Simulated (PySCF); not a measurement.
Input file:

```
{"job": {"kind": "nmr", "xc": "PBE0", "basis": "pcSseg-1"}, "charge": 0, "multiplicity": 1}
C      2.590087     2.002408    -1.090230
C      1.883764     1.274728    -0.454466
C      1.020869     0.383188     0.287730
C      1.378053    -1.097287     0.097185
C      0.117295    -1.819436     0.567388
C     -1.010942    -0.904729     0.167497
C     -2.283171    -1.253115     0.105556
C     -0.454987     0.463236    -0.158662
C     -1.203141     1.613347     0.506113
H      3.214501     2.642582    -1.638322
H      1.083750     0.636298     1.353067
H      1.554910    -1.294755    -0.961991
H      2.269229    -1.383482     0.654560
H      0.012621    -2.814951     0.136635
H      0.127428    -1.926281     1.656099
H     -3.054641    -0.560729    -0.184252
H     -2.606178    -2.252797     0.343643
H     -0.485728     0.606243    -1.246163
H     -0.699295     2.554993     0.296421
H     -2.221395     1.678020     0.132222
H     -1.241949     1.469462     1.584202
```

Launched as:

```sh
OMP_NUM_THREADS=1 python probes_run.py task.json out
```

Geometry: GFN2-xTB.

Method: PBE0/pcSseg-1, SCF density, gas phase, non-relativistic (PySCF).

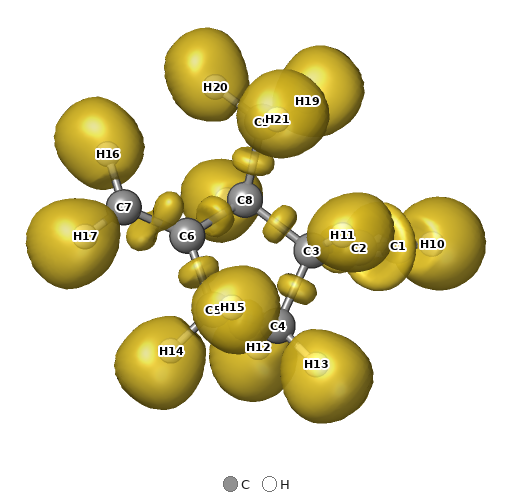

C9H12. Isosurface of the ELF at 0.85 (yellow), seen at a tilt. Core shells and regions of very low density are left out.

> What do the ELF domains correspond to?

At this value the surface marks out nine regions between bonded C–C atoms (shared pairs) and twelve regions around hydrogen nuclei.

Values along some short contacts:
C–C (1.20 Å): the ELF peaks at about 0.85 between the atoms: a short, multiple covalent bond. C–H (1.05 Å): the ELF climbs to about 1 towards the hydrogen, as it does in any bond to H; an ordinary covalent bond to hydrogen.

The PBE0/pcSseg-1 NMR shielding run behind this (21 atoms in its input) took 76 s of wall time on one thread of Arm Neoverse N1, with a peak memory of 0.95 GiB. The host was shared with other jobs.
